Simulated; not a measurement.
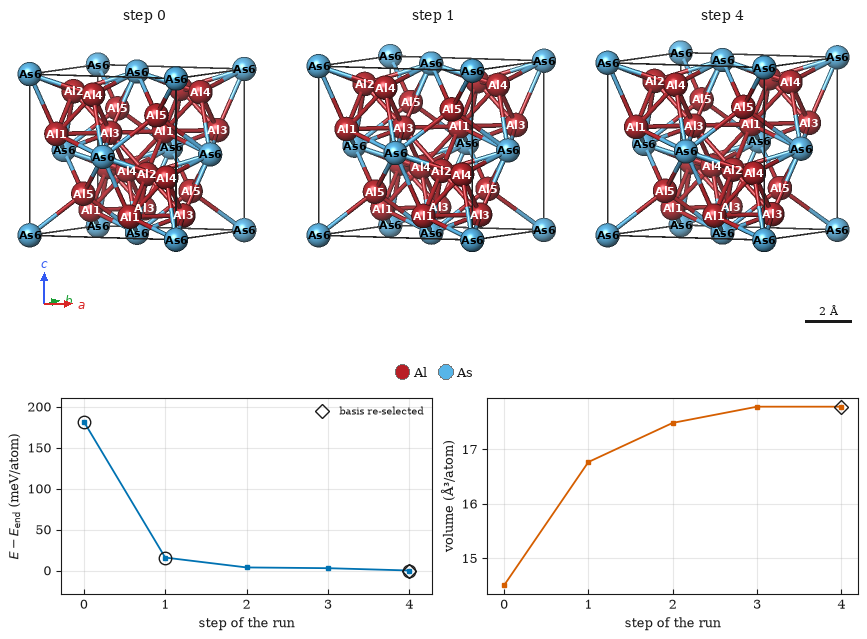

Frames of a relaxation of solid Al5As (a generated structure, set up in F-43m) (coarse preliminary run), marked on the history of the run. A ball-and-stick model of the conventional cell (4 times the calculation's cell), seen from a free direction. Lengths and directions refer to the drawn axes.

The calculation used DFT PBE, scalar-relativistic, plane waves, PAW. Settings: plane-wave cutoff 420 eV; k-point mesh 4 × 4 × 4; occupations gaussian; smearing width 0.1 eV; no spin polarisation; cell and atoms relaxed; force threshold 0.04 eV/Å; at most 70 steps.

Q: Describe the path.

A: The energy falls by 182 meV per atom in 3 accepted moves (4 points after the start). The largest force component goes from 0.26 to 0.00089 eV/Å. The pressure goes from 21.16 to 0.14 GPa. At 1 point the geometry stayed and the basis and grid were re-selected for the new cell (energy shift of 2.8 meV per atom at most each time). The largest moves relative to the cell, 0.012 Å, are those of Al1, Al2, Al3 and Al4. Al4 goes along [1 −1 1]. As stays in place. The drawn cell changes as follows: a = b = c 7.034 → 7.529 Å (+7.0 %); the volume changes by +22.6 %. Near-neighbour distances that change, for instance: Al5–As6 3.046 → 3.260 Å, Al1–As6 2.916 → 3.123 Å, Al1–Al2 2.487 → 2.681 Å, Al1–Al2 (another image) 2.487 → 2.643 Å. The space group stays F-43m (No. 216). The run took 10 s on 1 thread of Arm Neoverse V1, with other jobs on the host, peak memory 0.32 GiB. Energy changes below include the shifts from bases selected anew. From step 0 to 1: volume +15.6 %, energy −166 meV per atom. From step 1 to 4: volume +6.1 %, energy −15.8 meV per atom.

```json
{"step": "0", "E − E(0), meV/atom": "0.00", "largest force component, eV/Å": "0.2628", "pressure, GPa": "21.16", "volume, Å³/atom": "14.501", "note": ""}
{"step": "1", "E − E(0), meV/atom": "-166.06", "largest force component, eV/Å": "0.0422", "pressure, GPa": "4.41", "volume, Å³/atom": "16.765", "note": ""}
{"step": "2", "E − E(0), meV/atom": "-178.11", "largest force component, eV/Å": "0.0063", "pressure, GPa": "1.13", "volume, Å³/atom": "17.484", "note": ""}
{"step": "3", "E − E(0), meV/atom": "-179.01", "largest force component, eV/Å": "0.0003", "pressure, GPa": "-0.05", "volume, Å³/atom": "17.781", "note": ""}
{"step": "4", "E − E(0), meV/atom": "-181.85", "largest force component, eV/Å": "0.0009", "pressure, GPa": "0.14", "volume, Å³/atom": "17.781", "note": "same geometry, new basis"}
```
